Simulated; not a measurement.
**F-AlN-H chair monolayer in a perpendicular field**

Aim: how the F-AlN-H chair monolayer screens a field along its normal, and what the field does to its bands. A positive field points along +c.

Main program and level: unnamed code; plane-wave DFT, PBE-D3(BJ), built-in PAW.

**1. Starting point**

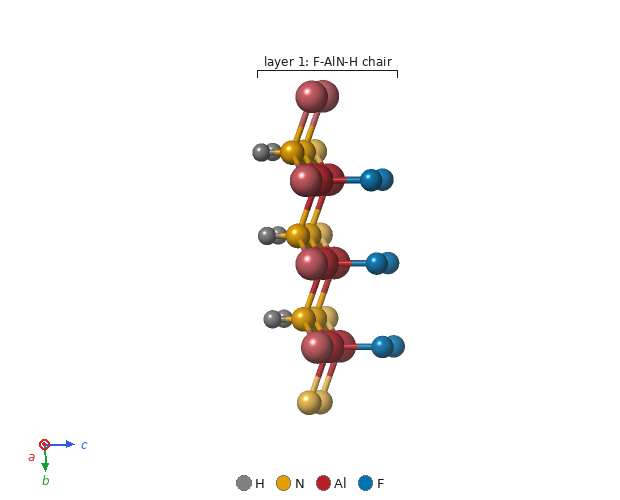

The starting structure, seen from the side, with the c axis across the page (hydrogen grey, nitrogen orange, aluminium red, fluorine blue). 2×3×1 cells are drawn. Some periodic images of atoms are drawn too.

The cell holds 4 atoms: 1 H, 1 N, 1 Al and 1 F. Its edges and angles: a = 3.168 Å, b = 3.168 Å, c = 21.440 Å, α = 90.0°, β = 90.0°, γ = 120.0°. Vacuum lies along c.

**2. Relaxing the slab**

The starting cell is a guess, so the in-plane lattice and the atoms are relaxed first, with the slab cut off from its images along the normal. The program lengthens the vector along the normal by itself, so c and the volume that it reports differ from the typed ones.

Contents of input.yaml:

```yaml
crystal:
  lattice:
    - [3.168, 0.0, 0.0]
    - [-1.584, 2.7435684792, 0.0]
    - [0.0, 0.0, 21.44]
  atoms:
    - { symbol: H, position: [0.6666666667, 0.3333333333, 0.4197761194] }
    - { symbol: "N", position: [0.6666666667, 0.3333333333, 0.4673507463] }
    - { symbol: Al, position: [0.3333333333, 0.6666666667, 0.4972014925] }
    - { symbol: F, position: [0.3333333333, 0.6666666667, 0.5802238806] }
  periodic: [true, true, false]
kpoints:
  mp_grid: { grid: [12, 12, 1] }
hamiltonian:
  xc: pbe
  dispersion: d3bj
scf:
  occupations: { method: fermi_dirac, width: 0.05 }
  convergence: { dr2_threshold: 1.0e-09 }
relax:
  f_tol: 0.004
  max_steps: 90
  cell: {}
output:
  write_potential: true
  write_density: true
  volumetric_format: npy
```

On the command line:

```
> dft run input.yaml --threads 2 --pin off --max-ram 3072MiB --backend cpu --events-out ev --progress --plain --runs-dir out
```

Numbers of over 12 decimals in the logs are rounded to 6 here.

Log:

```text
Warning: crystal.periodic: the lattice vector that does not repeat stood 0.000° off the slab's normal, 21.440 Å along it as the deck builds it. The run solves the slab on a vector along the normal, 30.680 Å long, with every atom where it was (on the deck's vector they left 18.00 Å outside them, and the widest stretch free of ions among them is 1.78 Å). A fractional position that the run reports is one of the run's ce [...]
Warning: relax.cell: scf.convergence.dr2_threshold = 1e-9 eV is looser than the 2.21442743761e-10 eV advised for a relaxation that steers and ends on the stress (1e-10 eV for each atom of the cell: 4, times the square of relax.cell.stress_2d_tol = 0.05 N/m over 13.4 Å (the atoms' height at the walk's start and 5 Å past either face), 3.720e-2 GPa, over a crystal's default 0.05). What an SCF threshold leaves in a stress goes as its square root, and in the free energy as the threshold itself, and one threshold admits the most on a small cell: [figures from the program's tests cut] Set scf.convergence.dr2_threshold to 2.21442743761e-10 eV or tighter. [rest of the remark cut]
crystal.periodic: the lattice vector that does not repeat stood 0.000° off the slab's normal, 21.440 Å along it as the deck builds it. The run solves the slab on a vector along the normal, 30.680 Å long, with every atom where it was (on the deck's vector they left 18.00 Å outside them, and the widest stretch free of ions among them is 1.78 Å). A fractional position that the run reports is one of the run's cell, which [...]
Engine: dft, x86_64-unknown-linux-gnu
Pseudopotentials: kind: paw
Pseudopotential: H, paw, valence charge 1, recommended cutoff 420 eV (normal), H.paw
Pseudopotential: N, paw, valence charge 5, recommended cutoff 420 eV (normal), N.paw
Pseudopotential: Al, paw, valence charge 3, recommended cutoff 420 eV (normal), Al.paw
Pseudopotential: F, paw, valence charge 7, recommended cutoff 420 eV (normal), F.paw
Functional definition: PBE
  parameter kappa = 0.804
  parameter beta = 0.066725
  exchange = pbe_x(kappa = kappa, mu = beta*pi^2/3)
  correlation = pbe_c(beta = beta)
Crystal: 4 atoms, lattice volume = 266.659 Å³
Basis set: ecut = 420 eV, 5167 PW (Γ), exchange–correlation on 48×48×432 points (8 copies of the dense FFT grid, shifted against one another)
Bands: 12, of which v1, the nominal top of the filled ones, is band 8 counted from 1 (7 counted from 0)
Symmetry: 6 space group operations
Space group: P3m1 (ITA 156), of the structure as read, at distance tolerance 6.4e-5 Å
k-points: 19 of 144 (time reversal used)
Non-local potential: H, projectors of the file, l = 0: 2, l = 1: 1
Non-local potential: N, projectors of the file, l = 0: 2, l = 1: 2, l = 2: 1
Non-local potential: Al, projectors of the file, l = 0: 2, l = 1: 2, l = 2: 1
Non-local potential: F, projectors of the file, l = 0: 2, l = 1: 2, l = 2: 1
PAW form: soft (Blöchl's): semilocal exchange-correlation on the pseudo side does not see the compensation charge
PAW one-centre angular grid: H, 110 points (default); XC on 64 Gauss nodes
PAW one-centre angular grid: N, 110 points (default); XC on 64 Gauss nodes
PAW one-centre angular grid: Al, 110 points (default); XC on 64 Gauss nodes
PAW one-centre angular grid: F, 110 points (default); XC on 64 Gauss nodes
Initial density: superposition of atomic densities (neutral atoms: chi_scale 0, normalization atom), corrected by the library's trained network
Initial wavefunctions: pseudopotential atomic-orbital guess
Functional: x = pbe(κ = 0.804, μ = 0.219515), c = pbe(β = 0.066725)
SCF iter   1: F=—  HF=-1749.228862 eV  |F-HF|=—  |Δ(HF+E_count)|=         —  Δρ=1.57e-3  dr2=1.88e-2  ethr=1.77e-3  ⟨swp⟩=11.1  Hψ=2199  notcnv=0
preconditioner: auto → none  [insulator: Δε(μ)=2.081 eV  Ē_g=12.330 eV  σ=0.050 eV  W_gap=1.00  n_scr=16 (ndim 8)  ℏωp=9.1 eV  f_vac=0.793  D(μ)=0.00/eV (n_scr^D=0)  ε∞_Penn≈1.5]
SCF iter   2: F=—  HF=-1749.231691 eV  |F-HF|=—  |Δ(HF+E_count)|=   2.83e-3  Δρ=2.22e-3  dr2=1.62e-2  ethr=1.17e-4  ⟨swp⟩=4.4  Hψ=729  notcnv=0
SCF iter   3: F=—  HF=-1749.229034 eV  |F-HF|=—  |Δ(HF+E_count)|=   2.66e-3  Δρ=6.14e-4  dr2=1.34e-3  ethr=1.01e-4  ⟨swp⟩=3.0  Hψ=461  notcnv=0
SCF iter   4: F=—  HF=-1749.229690 eV  |F-HF|=—  |Δ(HF+E_count)|=   6.57e-4  Δρ=2.07e-4  dr2=1.68e-4  ethr=8.39e-6  ⟨swp⟩=2.7  Hψ=607  notcnv=0
SCF iter   5: F=—  HF=-1749.229796 eV  |F-HF|=—  |Δ(HF+E_count)|=   1.06e-4  Δρ=6.65e-5  dr2=8.14e-6  ethr=1.05e-6  ⟨swp⟩=2.8  Hψ=488  notcnv=0
SCF iter   6: F=—  HF=-1749.229634 eV  |F-HF|=—  |Δ(HF+E_count)|=   1.62e-4  Δρ=2.79e-5  dr2=1.87e-6  ethr=5.09e-8  ⟨swp⟩=3.0  Hψ=511  notcnv=0
SCF iter   7: F=—  HF=-1749.229635 eV  |F-HF|=—  |Δ(HF+E_count)|=   9.14e-7  Δρ=7.16e-6  dr2=1.38e-7  ethr=1.17e-8  ⟨swp⟩=2.8  Hψ=422  notcnv=0
SCF iter   8: F=—  HF=-1749.229635 eV  |F-HF|=—  |Δ(HF+E_count)|=   2.74e-7  Δρ=2.89e-6  dr2=7.65e-9  ethr=8.64e-10  ⟨swp⟩=3.3  Hψ=467  notcnv=0
SCF iter   9: F=-1749.229635 eV  HF=-1749.229635 eV  |F-HF|=1.33e-10  |Δ(HF+E_count)|=   1.24e-8  Δρ=2.84e-7  dr2=9.92e-11  ethr=6.25e-12  ⟨swp⟩=11.1  Hψ=1634  notcnv=0
SCF 1 converged in 9 iterations: F = -1749.229635 eV  dr2 = 9.92e-11
  greatest PAW one-centre occupation: 0.932 electrons in one spin orbital (limit 2), on the F atom at site 3 (counted from 0), in its partial waves of l = 0
relax step   1: F+E_penalty+E_count = -1749.22963498 eV  Δ(F+E_penalty+E_count) = +0.000e0 eV  max|allowed force component| = 3.590e0 eV/Å  Δτ_max = 0.0000 Å  P = -0.322 N/m  Ω = 266.659 Å³  fix = [c, alpha, beta]  reactions: c -0.000 N/m  (9 SCF iters, accepted)
Crystal: 4 atoms, lattice volume = 264.737 Å³
Basis set: ecut = 420 eV, 5119 PW (Γ), exchange–correlation on 48×48×432 points (8 copies of the dense FFT grid, shifted against one another)
Initial density: handed on by an earlier stage of this run
Initial wavefunctions: those handed on with the density
iter 1 solved again at ethr=1.61e-4 eV; its pass at ethr=3.10e-3 eV (dr2=2.58e-2 eV) is discarded
SCF iter   1: F=—  HF=-1749.441779 eV  |F-HF|=—  |Δ(HF+E_count)|=         —  Δρ=3.17e-3  dr2=2.69e-2  ethr=1.61e-4  ⟨swp⟩=2.0  Hψ=2067  notcnv=0
preconditioner: auto → none  [insulator: Δε(μ)=2.144 eV  Ē_g=12.197 eV  σ=0.050 eV  W_gap=1.00  n_scr=16 (ndim 8)  ℏωp=9.1 eV  f_vac=0.804  D(μ)=0.00/eV (n_scr^D=0)  ε∞_Penn≈1.6]
SCF iter   2: F=—  HF=-1749.431633 eV  |F-HF|=—  |Δ(HF+E_count)|=   1.01e-2  Δρ=1.54e-3  dr2=3.72e-3  ethr=1.61e-4  ⟨swp⟩=3.6  Hψ=540  notcnv=0
SCF iter   3: F=—  HF=-1749.431671 eV  |F-HF|=—  |Δ(HF+E_count)|=   3.79e-5  Δρ=9.76e-4  dr2=2.57e-3  ethr=2.33e-5  ⟨swp⟩=2.3  Hψ=590  notcnv=0
[...]
SCF iter   6: F=—  HF=-1749.489017 eV  |F-HF|=—  |Δ(HF+E_count)|=   3.51e-4  Δρ=2.91e-5  dr2=6.62e-7  ethr=2.93e-7  ⟨swp⟩=2.7  Hψ=419  notcnv=0
SCF iter   7: F=—  HF=-1749.489018 eV  |F-HF|=—  |Δ(HF+E_count)|=   1.50e-6  Δρ=1.01e-5  dr2=2.54e-7  ethr=4.14e-9  ⟨swp⟩=3.2  Hψ=464  notcnv=0
SCF iter   8: F=—  HF=-1749.489018 eV  |F-HF|=—  |Δ(HF+E_count)|=   3.80e-8  Δρ=2.64e-6  dr2=1.32e-8  ethr=1.59e-9  ⟨swp⟩=2.5  Hψ=408  notcnv=0
SCF iter   9: F=-1749.489018 eV  HF=-1749.489018 eV  |F-HF|=2.36e-10  |Δ(HF+E_count)|=  1.22e-10  Δρ=4.28e-7  dr2=2.48e-10  ethr=6.25e-12  ⟨swp⟩=8.8  Hψ=1805  notcnv=0
SCF 3 converged in 9 iterations: F = -1749.489018 eV  dr2 = 2.48e-10
  greatest PAW one-centre occupation: 0.933 electrons in one spin orbital (limit 2), on the F atom at site 3 (counted from 0), in its partial waves of l = 0
relax step   3: F+E_penalty+E_count = -1749.48901826 eV  Δ(F+E_penalty+E_count) = -5.811e-2 eV  max|allowed force component| = 1.366e0 eV/Å  Δτ_max = 0.0863 Å  P = -0.100 N/m  Ω = 264.200 Å³  energy of the carried Pulay correction = +1.579e-3 eV  fix = [c, alpha, beta]  reactions: c -0.000 N/m  (9 SCF iters, accepted)
[...]
relax step   4: F+E_penalty+E_count = -1749.51419275 eV  Δ(F+E_penalty+E_count) = -2.517e-2 eV  max|allowed force component| = 7.150e-2 eV/Å  Δτ_max = 0.0303 Å  P = +0.003 N/m  Ω = 263.828 Å³  energy of the carried Pulay correction = +1.819e-3 eV  fix = [c, alpha, beta]  reactions: c +0.000 N/m  (8 SCF iters, accepted)
[...]
relax step   5: F+E_penalty+E_count = -1749.51417357 eV  Δ(F+E_penalty+E_count) = +1.917e-5 eV  max|allowed force component| = 8.527e-2 eV/Å  Δτ_max = 0.0019 Å  P = -0.045 N/m  Ω = 263.821 Å³  energy of the carried Pulay correction = +1.823e-3 eV  fix = [c, alpha, beta]  (7 SCF iters, rejected (line search))
[...]
relax step   6: F+E_penalty+E_count = -1749.51425854 eV  Δ(F+E_penalty+E_count) = -6.579e-5 eV  max|allowed force component| = 3.969e-3 eV/Å  Δτ_max = 0.0010 Å  P = -0.009 N/m  Ω = 263.815 Å³  energy of the carried Pulay correction = +1.827e-3 eV  fix = [c, alpha, beta]  reactions: c -0.000 N/m  (7 SCF iters, accepted)
[...]
relax step   7: F+E_penalty+E_count = -1749.51257217 eV  Δ(F+E_penalty+E_count) = +1.686e-3 eV  max|allowed force component| = 4.403e-3 eV/Å  Δτ_max = 0.0000 Å  P = -0.062 N/m  Ω = 263.815 Å³  fix = [c, alpha, beta]  reactions: c -0.000 N/m  stress off target by 6.16e-2 N/m on what of the cell is left free  SCF on the basis re-selected at this cell (its energy is not comparable with the rows above)  (5 SCF iters)
[...]
relax step   8: F+E_penalty+E_count = -1749.51269640 eV  Δ(F+E_penalty+E_count) = -1.242e-4 eV  max|allowed force component| = 1.510e-3 eV/Å  Δτ_max = 0.0002 Å  P = -0.022 N/m  Ω = 263.640 Å³  energy of the carried Pulay correction = +1.095e-4 eV  fix = [c, alpha, beta]  reactions: c -0.000 N/m  (5 SCF iters, accepted)
iter 1 solved again at ethr=2.06e-7 eV; its pass at ethr=3.10e-3 eV (dr2=3.30e-5 eV) is discarded
SCF iter   1: F=—  HF=-1749.512897 eV  |F-HF|=—  |Δ(HF+E_count)|=         —  Δρ=5.54e-6  dr2=3.92e-8  ethr=2.06e-7  ⟨swp⟩=5.6  Hψ=3182  notcnv=0
preconditioner: auto → none  [insulator: Δε(μ)=3.052 eV  Ē_g=12.706 eV  σ=0.050 eV  W_gap=1.00  n_scr=16 (ndim 8)  ℏωp=9.1 eV  f_vac=0.806  D(μ)=0.00/eV (n_scr^D=0)  ε∞_Penn≈1.5]
SCF iter   2: F=—  HF=-1749.512550 eV  |F-HF|=—  |Δ(HF+E_count)|=   3.47e-4  Δρ=5.11e-6  dr2=5.50e-8  ethr=2.45e-10  ⟨swp⟩=4.6  Hψ=620  notcnv=0
SCF iter   3: F=—  HF=-1749.512550 eV  |F-HF|=—  |Δ(HF+E_count)|=   1.24e-8  Δρ=1.88e-6  dr2=3.47e-9  ethr=2.45e-10  ⟨swp⟩=2.1  Hψ=310  notcnv=0
SCF iter   4: F=—  HF=-1749.512550 eV  |F-HF|=—  |Δ(HF+E_count)|=  6.63e-10  Δρ=1.19e-6  dr2=1.53e-9  ethr=2.17e-11  ⟨swp⟩=2.6  Hψ=386  notcnv=0
SCF iter   5: F=-1749.512550 eV  HF=-1749.512550 eV  |F-HF|=2.21e-10  |Δ(HF+E_count)|=  4.98e-10  Δρ=2.19e-7  dr2=2.73e-10  ethr=6.25e-12  ⟨swp⟩=14.3  Hψ=1944  notcnv=0
SCF 9 converged in 5 iterations: F = -1749.512550 eV  dr2 = 2.73e-10
relax step   9: F+E_penalty+E_count = -1749.51254966 eV  Δ(F+E_penalty+E_count) = +1.467e-4 eV  max|allowed force component| = 1.505e-3 eV/Å  Δτ_max = 0.0000 Å  P = -0.023 N/m  Ω = 263.640 Å³  fix = [c, alpha, beta]  reactions: c -0.000 N/m  stress off target by 2.31e-2 N/m on what of the cell is left free  SCF on the basis re-selected at this cell (its energy is not comparable with the rows above)  (5 SCF iters)
basis re-selected at this cell: Δ(F+E_penalty+E_count) = +1.467e-4 eV, ΔP = -0.002 N/m vs the last step (what re-selecting the basis moved, of the pressure what is left beyond the Pulay correction that the steps carried, after the strain that the cell walked since its last selection, with what the two solves' SCF thresholds leave and, on support functions, any second-order correction that the steps lacked; it is no m [...]
WARN: The output density's exchange-correlation potential varies sharply where the density is thin. Do not read a vacuum level from v_tot or v_xc, or from such a field of the output density. On a cell that repeats whose density bears no net charge and no dipole along the vacuum's axis use v_es (v_loc + v_h of the components); under efield.dipole_correction with no amplitude use v_es + v_field, which holds any externa [...]
SCF converged after 5 iterations
Free energy (F): -1749.512550 eV
Harris-Foulkes:  -1749.512550 eV  (|F-HF|=2.21e-10)
Internal energy: -1749.512550 eV  (E = F + TS)
E sigma→0 (E₀):  -1749.512550 eV
Fermi energy:    -6.145121 eV
--- Per-component energies (eV) ---
  E_band       = -216.399965
  E_kinetic    = 378.378691
  E_local      = -17842.103918  (includes V_loc(G=0)·N_el)
  E_nonlocal   = 130.336593
  E_hartree    = 8713.604434
  E_xc         = -189.420755
  E_vxc        = -220.120943  (∫ρ·V_xc dr)
  E_paw        = -796.292551  (= ΣΔE_a)
  E_vpaw       = -90.099433  (= ΣTr[D̂ρ^β])
  E_aug_tail   = 0.000868  (compensation charges beyond the density's cutoff)
  E_ewald      = 7856.301604
  E_disp       = -0.317517  (pairwise vdW)
  E_smearing   = -0.000000  (= −TS)
  E_closure    = -0.000000  (closes the sum)
  Σ components = -1749.512550   (vs F -1749.512550, Δ=0.00e0)
--- Forces (eV/Å), atoms counted from 1 ---
  atom   1  H      0.00000000     0.00000000     0.00151609
  atom   2  N      0.00000000    -0.00000000     0.00006155
  atom   3  Al     0.00000000     0.00000000    -0.00076310
  atom   4  F      0.00000000    -0.00000000    -0.00077024
  max |Σ_I F_I| component: 4.43e-5 eV/Å
--- 2D stress c σ (N/m, compression-positive) ---
       -0.023135      -0.000000      -0.000000
       -0.000000      -0.023135       0.000000
       -0.000000       0.000000      -0.000000
  P = ½ c Tr σ = -0.0231 N/m
--- Band table (eV; the first three rows and the last of 19) ---
  k-point 0: bands = [... 4 lower, -8.2040, -8.2040, -7.7392, -7.7392, -4.6868 (-4.6868°), -3.3882, -2.5680, -1.5900]
  k-point 1: bands = [... 4 lower, -8.5119, -8.2755, -7.8570, -7.7454, -4.5110 (-4.5111°), -3.2375, -2.3856, -1.3688]
  k-point 2: bands = [... 4 lower, -9.0836, -8.4549, -8.1002, -7.7714, -4.0682 (-4.0682°), -2.8053, -1.9109, -0.8166]
  k-point 18: bands = [... 4 lower, -11.0889, -9.1739, -8.5516, -8.4760, 0.5607, 0.5810, 0.6357, 1.6599]
  ° read free of the cell's end (the report's vacuum.weakly_bound_levels)
--- Relaxed structure (7 steps of the walk, 6 accepted, 2 SCFs on fresh bases) ---
  F+E_penalty+E_count = -1749.51254966 eV   max|allowed force component| = 1.505e-3 eV/Å   (the final SCF, on the basis selected at the relaxed cell)
  cell:  # Å, volume = 263.6399 Å³
    - [3.150015, 0, 0]
    - [-1.575007, 2.727993, 0]
    - [0, 0, 30.680000000256]
  atoms:
    - { symbol: H, position: [0.666667, 0.333333, 0.294030] }
    - { symbol: N, position: [0.666667, 0.333333, 0.327501] }
    - { symbol: Al, position: [0.333333, 0.666667, 0.349059] }
    - { symbol: F, position: [0.333333, 0.666667, 0.402291] }
```

The job ended after 46 s (2 threads of Intel Xeon 6975P-C (Granite Rapids), shared host; peak memory 0.52 GiB).

Relaxation path:

```
step  energy less that of the first step (eV)  largest force component (eV/Å)  volume (Å³)
   1                                   0.0000                          3.5903       266.66
   2                                  -0.2013                          2.0502       264.74
   3                                  -0.2594                          1.3665       264.20
   4                                  -0.2846                          0.0715       263.83
   5                                  -0.2845                          0.0853       263.82
   6                                  -0.2846                          0.0040       263.81
  7*                                  -0.2829                          0.0044       263.81
   8                                  -0.2831                          0.0015       263.64
  9*                                  -0.2829                          0.0015       263.64
```

Relaxation steps marked * repeat the geometry before them on a plane-wave basis chosen anew for their cell, so energy and pressure can jump there. Relaxation step 5 was tried and not accepted.

The run keeps the 6 symmetry operations that it works with, so distortions that break them were not tested.

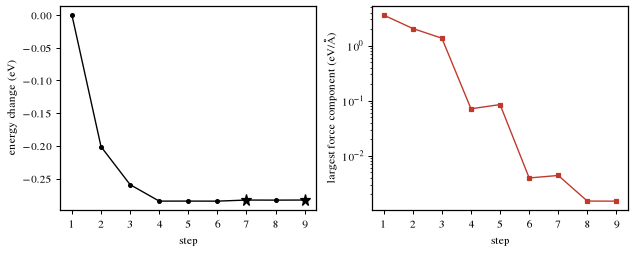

Energy and largest force along the relaxation. Stars mark steps on a basis chosen anew.

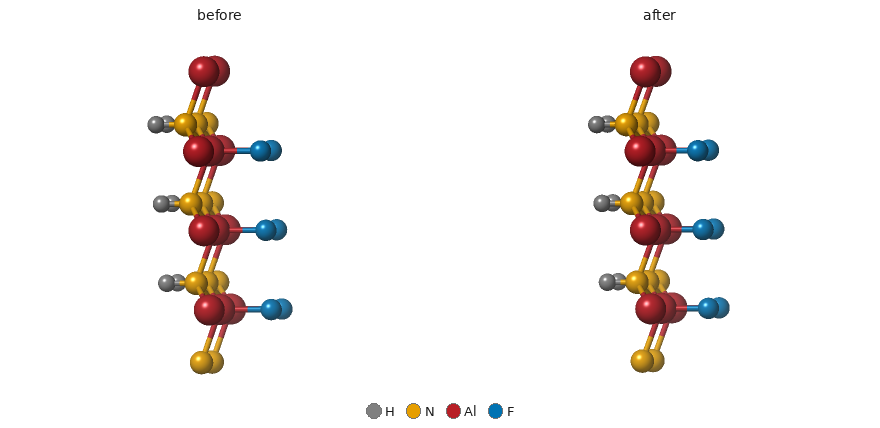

The structure before and after the relaxation, drawn at the same scale.

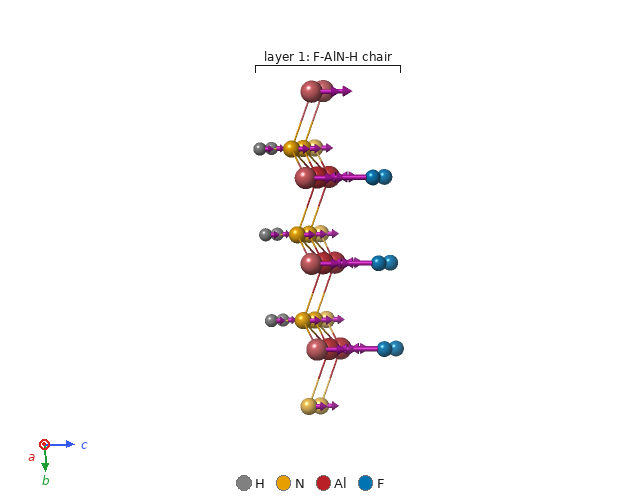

Displacements in the relaxation, exaggerated, measured against the changing cell; the longest in the cell stands for 0.10 Å. 2×3×1 cells are drawn. Some periodic images of atoms are drawn too.

```
cell as run  before  after  change
      a (Å)   3.168  3.150  -0.6 %
      b (Å)   3.168  3.150  -0.6 %
```

The atoms that moved most (Å, along periodic axes as changes of fractional coordinates times the final cell, across vacuum about the mean position):

```
atom     dx     dy      dz  length
  F4  0.000  0.000  -0.098   0.098
 Al3  0.000  0.000   0.049   0.049
  N2  0.000  0.000   0.028   0.028
  H1  0.000  0.000   0.021   0.021
```

Final coordinates:

```xyz
4
Lattice="3.1500 0.0000 0.0000 -1.5750 2.7280 0.0000 0.0000 0.0000 30.6800" Properties=species:S:1:pos:R:3
H     1.5750    0.9093    9.0208
N     1.5750    0.9093   10.0477
Al    0.0000    1.8187   10.7091
F     0.0000    1.8187   12.3423
```

This step gave:

```
gap on the k-mesh : 3.052 eV
```

The lattice constant a goes from 3.168 to 3.150 Å.

(Continued in part 2 of 3.)

[Logs are printed without paths, hosts, clocks, repeated set-up lines and the standing remarks that a program may print on its own settings, such as how far it seeks lower states.]

[Hosts, paths, dates, database ids (printed as entryN), source tags and the programs' standing remarks are cut or masked in the printed files.]

[Maps of the electrostatic potential energy from the program leave out the sawtooth potential of an applied field or a dipole correction, so their vacuum need not be flat; planar profiles and work functions include it.]
